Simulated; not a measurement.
**BrClFH2PSi (SMILES F[Si](P)(Cl)Br): density, localisation and related maps**

```xyz
7

F    -1.8661   -0.4070    0.9021
Si   -0.7660   -0.1427   -0.1989
P     1.1653   -0.6160    0.6892
Cl   -1.0129   -1.3406   -1.8148
Br   -0.7482    1.9646   -0.8607
H     1.2682    0.5246    1.5526
H     2.0211   -0.0510   -0.3152
```

Not at a stationary point (largest force 1.7 eV/Å).

Theory: SCF r2SCAN, Gaussian basis.

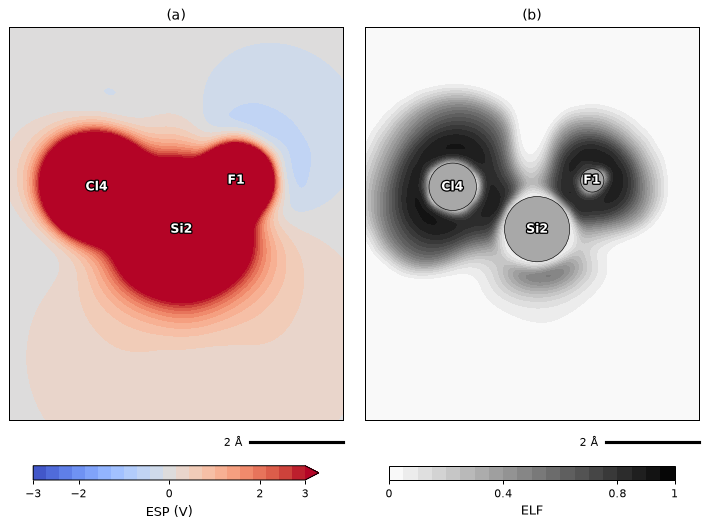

Figure 1. (a) molecular electrostatic potential; (b) ELF on the plane of atoms F1, Si2 and Cl4. Grey discs cover the atomic cores in the ELF map.

### Interpret the plot.

- The section cuts through F, Si and Cl sites.
- Si–F (1.58 Å): the ELF peaks at about 0.85 in the valence shell of F, 0.6 Å from its nucleus, and is about 0.40 at the midpoint.
- Si–Cl (2.03 Å): the ELF peaks at about 0.90 between the atoms (a polar covalent bond).
- The ELF also peaks beside Cl4 and F1, away from the bonds: lone-pair regions.
- In this plane, outside the dense part of the molecule, the potential is most negative (−0.6 V) near F1.

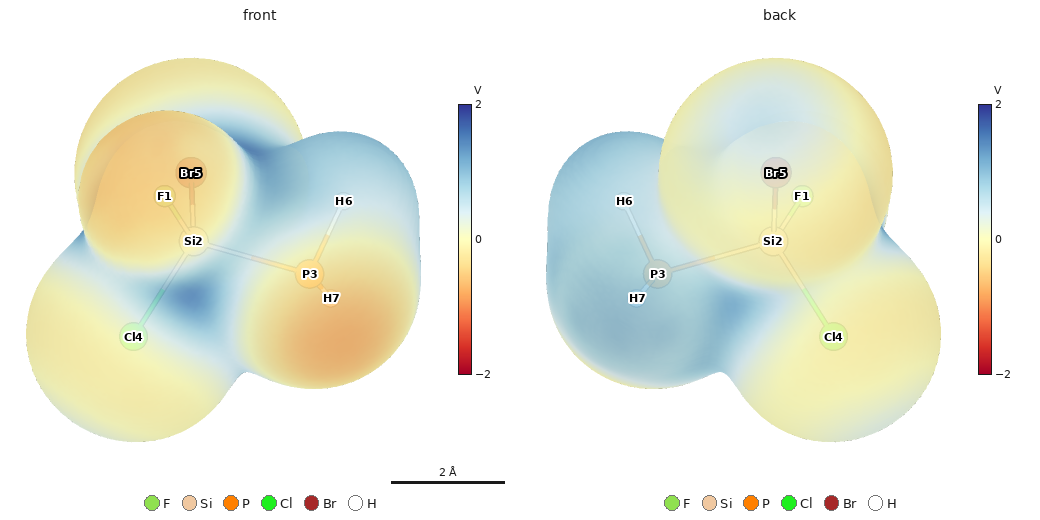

Figure 2. The electrostatic potential painted on the density surface at 0.002 e/bohr³, seen from the front and from behind; the colour scale runs from red (negative) to blue (positive).

### Where is the surface potential most negative and most positive?

The most negative region (about −0.7 V) lies over P3, the most positive (about +1.5 V) over Si2. Br5 shows a σ-hole: about +0.5 V at the tip opposite its bond, against about −0.1 V on its flanks.

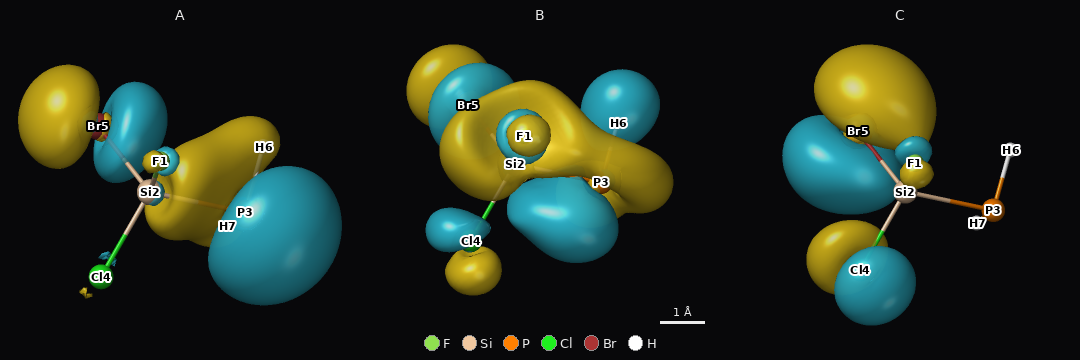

Figure 3. Three frontier orbitals at ±0.08 Å⁻³ᐟ² (yellow and cyan are the two phases), in no order.

### Order the three orbitals by energy and name them.

C is the HOMO−1 (−7.95 eV). Its weight (Hirshfeld) is mainly on Br5 (about 80 %) and Cl4 (about 15 %); largely a lone pair of Br5. A is the HOMO (−6.80 eV). It lies mainly on P3 (about 60 %), Br5 (about 20 %) and Si2 (about 10 %). B is the LUMO (−0.84 eV). Its weight (Hirshfeld) is mainly on Si2 (about 30 %), P3 (about 25 %), Br5 (about 20 %), F1 (about 10 %), H6 (about 10 %) and Cl4 (about 5 %).

### What is the HOMO–LUMO gap?

5.96 eV between the orbital energies.

Run time: the run behind this (7 atoms in its input) took 10 s (wall time) on one thread of AMD EPYC 7R13 (Zen 3). The host was shared, and the program was a development build.
